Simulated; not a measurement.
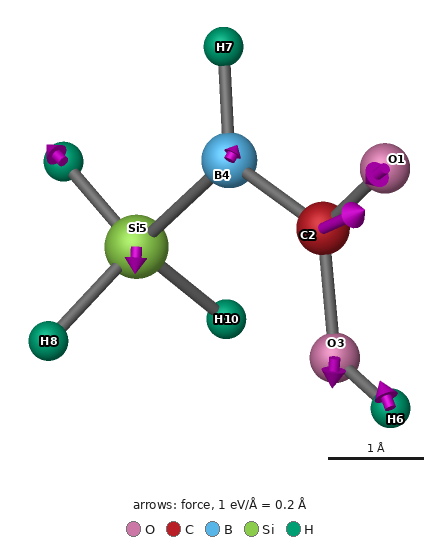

Starting geometry of CH5BO2Si with the computed forces as purple arrows. Style: ball-and-stick. Shown from a free direction.

The run was meant to prepare an end point of a later path (hydrogen shift) calculation, from a guessed geometry; whether the relaxed structure still is that end point isn't judged here.

Theory: RKS PBE-D4/6-31G. (no spin polarisation; force threshold 0.02 eV/Å; at most 50 steps)

Question: Is this structure relaxed? If not, where do the atoms go?

Answer: It isn't relaxed: the largest force vector, on the C atom, is 4.26 eV/Å. The final displacements have little in common with the starting forces (cosine between the two patterns 0.06). After 23 accepted moves (25 points after the start) the energy has fallen by 14.8 kcal/mol. The largest force component goes from 4.2 to 0.0081 eV/Å. The line search rejected the trial steps at points 8, 13 of the run, counted from 0. An O atom moves most after the best rigid fit: 1.45 Å. By element the largest moves are O 1.45 Å, H 1.24 Å, B 0.55 Å, C 0.21 Å, Si 0.14 Å. Among the contacts that change: B–Si 1.924 → 2.025 Å, H–Si 1.433 → 1.517 Å, C–O 1.299 → 1.259 Å, H–O 1.026 → 0.998 Å. Among the angles between lasting bonds that change: C–O–H 121.7° → 110.3°, O–C–B 122.3° → 114.9°, B–Si–H 107.7° → 114.0°. Among other motions, groups turn about B–C by about 85°, B–Si by about 55°.

The PBE-D4/6-31G relaxation behind this (10 atoms in its input) took 67 s of wall time on one thread of Arm Neoverse V2, with a peak memory of 0.15 GiB. Command: `dft run input.yaml --threads 1 --pin off --max-ram 2048MiB --backend cpu --events-out ev --progress --plain --runs-dir out`. The host was shared with other jobs. The program was a development build.
